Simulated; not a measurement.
```csv
atom,x (Å),y (Å),z (Å)
Zn,-0.0689,-0.1917,0.2414
Cl,0.5937,-0.0273,2.2802
O,0.4553,-0.1920,-1.4524
H,-0.2967,-0.3122,-2.0600
N,-2.0549,-0.4200,0.8479
H,-2.5212,-1.3199,0.6601
H,-2.7168,0.3371,0.6212
H,-1.8188,-0.3664,1.8592
```

Computed with RKS LDA/def2-SVP.

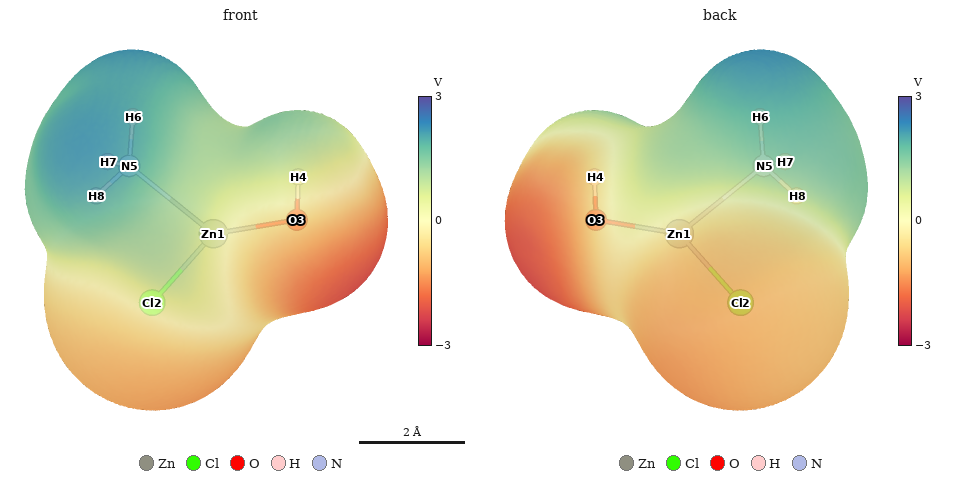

ClH4NOZn. The electrostatic potential painted on the density surface at 0.001 e/bohr³, seen from the front and from behind; red is negative and blue positive.

Q: Where is the surface potential most negative and most positive?

A: The most negative region (about −2.1 V) lies over O3, the most positive (about +2.3 V) over H6 and H7. O3 is a likely acceptor of a hydrogen bond.

Time and hardware: the LDA/def2-SVP relaxation behind this (8 atoms in its input) needed 18 s of wall time on 2 threads of Arm Neoverse V1, with a peak memory of 0.15 GiB. The host was shared with other jobs. The program was a development build.
